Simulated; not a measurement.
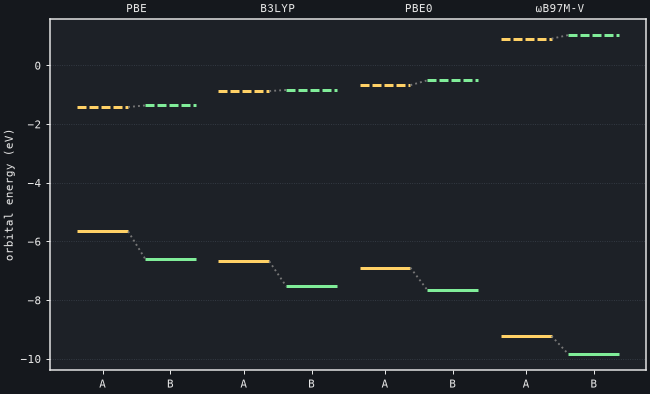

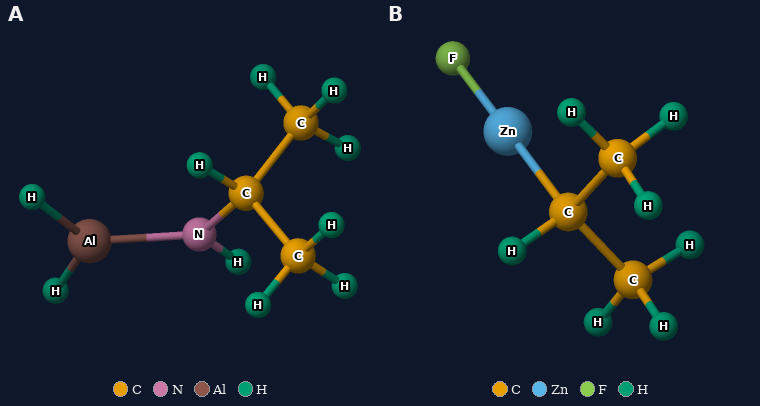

One change: A, C₃H₁₀AlN (SMILES CC(C)[NH][AlH2]), becomes B, C₃H₇FZn (SMILES C[CH](C)[Zn][F]). AlNH₃ (bound through N) on C is replaced by ZnF (bound through Zn). HOMO (solid) and LUMO (dashed) computed in def2-TZVPP at PBE0-D4/def2-TZVP geometries, both minima by their frequencies, gas phase. Empty levels above zero depend strongly on the basis.

Question: What does the change do to HOMO and LUMO?

Answer: PBE: the HOMO falls by 0.93 eV, the LUMO rises by 0.05 eV, and the separation goes from 4.24 to 5.22 eV. B3LYP: the HOMO falls by 0.85 eV, the LUMO rises by 0.04 eV, and the separation goes from 5.80 to 6.69 eV. PBE0: the HOMO falls by 0.76 eV, the LUMO rises by 0.16 eV, and the separation goes from 6.23 to 7.15 eV. ωB97M-V: the HOMO falls by 0.62 eV, the LUMO rises by 0.12 eV, and the separation goes from 10.14 to 10.88 eV.

Question: Do the functionals agree on the effect?

Answer: They agree on the direction for both levels; the HOMO shift lies between −0.93 and −0.62 eV and the LUMO shift between 0.04 and 0.16 eV, while the separations themselves differ by up to 5.9 eV between functionals.

Caveats: one conformer of each flexible molecule.
